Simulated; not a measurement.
Strength of the C–C bond: C3H4F2 → CH3 + C2HF2

Species: C3H4F2 `C/C(F)=C\F`, singlet; CH3 (methyl radical) `[CH3]`, doublet; C2HF2 `F/[C]=C\F`, doublet. 

Shapes, held fixed at every level: PBE0-D4/def2-TZVP. Programs: an electronic-structure code. The zero-point and thermal change to 298 K, harmonic and unscaled (PBE0-D4/def2-TZVP), is -20.8 kJ/mol.

```json
{"level": "HF/def2-TZVPP", "kind": "Hartree–Fock", "ΔH(298 K) (kJ/mol)": "+323.3", "core time (sum over the molecules)": "–"}
{"level": "PBE-D4/def2-TZVPP", "kind": "GGA", "ΔH(298 K) (kJ/mol)": "+451.3", "core time (sum over the molecules)": "10 s"}
{"level": "BHLYP-D4/def2-TZVPP", "kind": "global hybrid", "ΔH(298 K) (kJ/mol)": "+437.6", "core time (sum over the molecules)": "11 s"}
{"level": "PBE0-D4/def2-TZVPP", "kind": "global hybrid", "ΔH(298 K) (kJ/mol)": "+451.6", "core time (sum over the molecules)": "11 s"}
{"level": "r2SCAN0-D4/def2-TZVPP", "kind": "global hybrid", "ΔH(298 K) (kJ/mol)": "+427.7", "core time (sum over the molecules)": "19 s"}
{"level": "wB97X-V/def2-TZVPP", "kind": "range-separated hybrid", "ΔH(298 K) (kJ/mol)": "+464.4", "core time (sum over the molecules)": "28 s"}
{"level": "B2PLYP/def2-TZVPP", "kind": "double hybrid", "ΔH(298 K) (kJ/mol)": "+445.9", "core time (sum over the molecules)": "18 s"}
```

B2PLYP/def2-TZVPP gives ΔH(298 K) = +445.9 kJ/mol; the levels span +323.3 to +464.4. The median of the levels is +445.9. Hartree–Fock misses the correlation of the pair that is broken and comes out low. No measured value is set beside it here. Spin contamination: C2HF2 (⟨S²⟩ up to 0.94). Open shells run unrestricted unless RO is named. Core time is wall time times threads, on shared x86 and Arm servers, and rough.

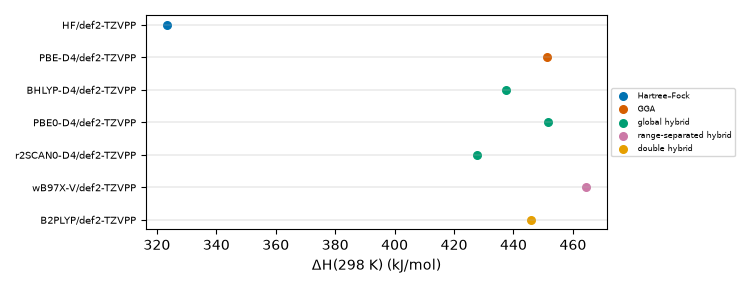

The values of the table, level by level.

Timing: 24 timed runs behind this (inputs of 4 to 9 atoms) took 0.35 s to 1.8 min of wall time each (median 2.6 s), on 2 threads (processor not recorded). Of these: PBE-D4/def2-TZVPP single point (3 runs), 0.45 to 2.5 s each; PBE0-D4/def2-TZVPP single point (3 runs), 0.35 to 2.6 s each; r2SCAN0-D4/def2-TZVPP single point (3 runs), 0.85 to 4.8 s each; PBE0-D4/def2-TZVP vibrational analysis (3 runs), 3.1 s to 1.8 min each. The times give a sense of scale, and aren't a controlled comparison. The program was a development build.
